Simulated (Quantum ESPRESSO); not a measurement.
# Gap and tunnelling decay at a withheld lattice constant: Li2S, antifluorite type

**Set-up.** Quantum ESPRESSO 7.5 (pw.x, pwcond.x with ikind = 0), PBE, GBRV ultrasoft, cubic crystals. κ is the slowest decay along [001] at mid-gap among three points across the current.

| a (Å) | gap on the mesh (eV) | κ (1/Å) |
| --- | --- | --- |
| 5.377 | 3.228 | 0.326 |
| 5.548 | 3.331 | 0.337 |
| 5.720 | 3.400 | 0.323 |
| 5.892 | 3.439 | 0.308 |

**Question.** What are gap and κ at a = 6.063 Å?

**Worked estimate.** A line through the rows at 5.720 and 5.892 Å gives a gap of 3.400 + 1.994 × (3.439 − 3.400) = 3.48 eV and κ = 0.293 1/Å. The two-band model κ = 0.5123 √(m* E_g/4) needs m* = 0.468 at 5.720 Å; with that mass and the new gap, κ = 0.327 1/Å.

**The withheld run.** The gap is 3.396 eV and κ = 0.291 1/Å. The line misses the gap by +0.082 eV and κ by +0.7 %; the two-band estimate misses κ by +12.3 %.

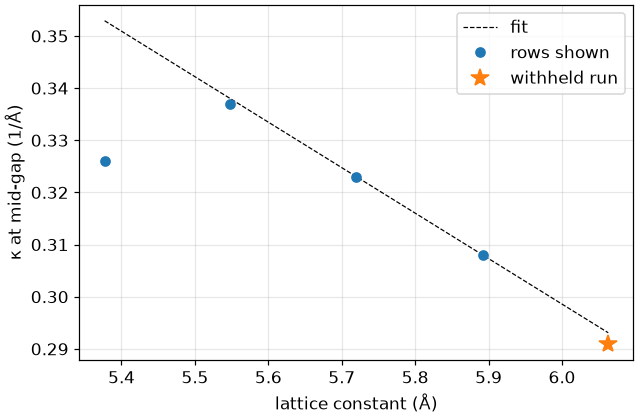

The rows shown, the fit and the withheld run.

**Limits.** The structure type is imposed. Local and semilocal gaps and decay constants are too small; no spin-orbit coupling. For an indirect gap m* is a fitting number alone.

Measured cost of this study's runs, whether or not they are used above (PBE, Li2S, 6 atoms), all on 4 MPI ranks of Intel Xeon Platinum 8488C (Sapphire Rapids), shared host:

| program | run | k-mesh | cutoff | runs | wall time |
| --- | --- | --- | --- | --- | --- |
| Quantum ESPRESSO's pw.x | SCF | 6×6×6 | 40 Ry | 5 | 7.4 to 11 s each |
| Quantum ESPRESSO's pwcond.x | complex bands | – | – | 5 | 57 to 79 s each |

Each time is that of one step. Some steps read the files of earlier runs, which need not all be listed here.
